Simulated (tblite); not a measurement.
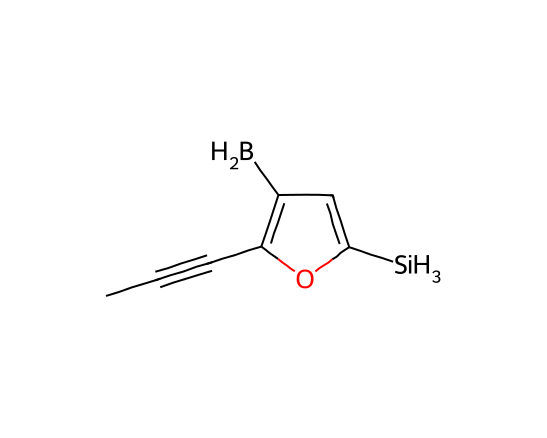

(Drawn from a calculation with tblite.)

Q: Transcribe the drawing into SMILES.

A: Bc1cc([SiH3])oc1C#CC

Q: Give the formula, hydrogens included.

A: C7H9BOSi.

Timing: the GFN2-xTB harmonic vibrations run behind this (19 atoms in its input) took 1.4 s on one thread of Arm Neoverse N1, with a peak memory of 0.18 GiB. The host was shared with other jobs, which can slow a run.
